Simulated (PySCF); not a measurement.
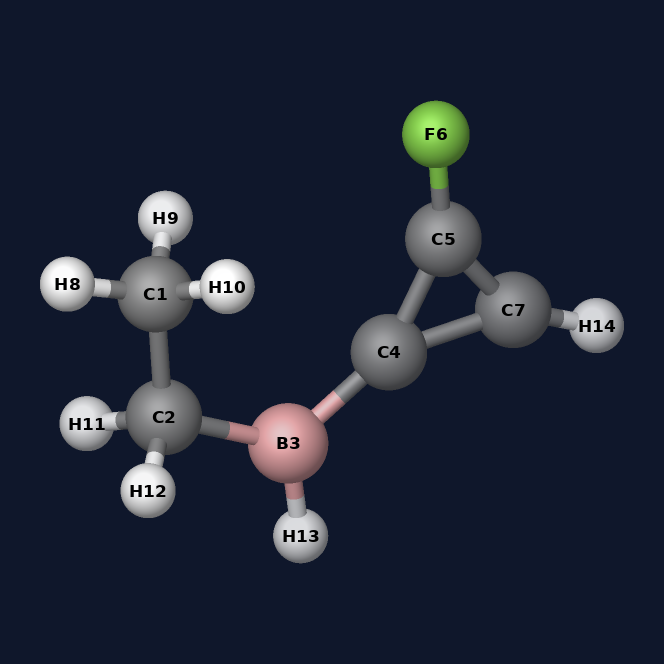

State: neutral, doublet. Computed geometry: GFN2-xTB optimisation. No frequency run is at hand to confirm it as a minimum. Level of theory: UKS B3LYP, pcH-1 on B C F H, non-relativistic (PySCF 2.14.0).

Give the isotropic hyperfine couplings (Fermi-contact term alone) of C1, C2, B3, C4, C5, F6, C7, H8, H9, H10, H11, H12, H13, H14.

```
atom  isotope  a_iso (MHz)
  C1      13C          0.1
  C2      13C        −10.3
  B3      11B          4.5
  C4      13C         14.3
  C5      13C        −20.9
  F6      19F        −10.5
  C7      13C         17.2
  H8       1H         −0.9
  H9       1H         −0.7
 H10       1H         −0.7
 H11       1H         33.1
 H12       1H         33.5
 H13       1H        −20.1
 H14       1H        −23.7
```

The geometry is semi-empirical. Around B such bond lengths and angles can be off by a tenth of an ångström or more and by several degrees, and values that hang on the shape move with them.

The PySCF run behind this (14 atoms in its input) took 53 s of wall time on one thread of Arm Neoverse V2, with a peak memory of 0.88 GiB. The host was shared with other jobs, which can slow a run.
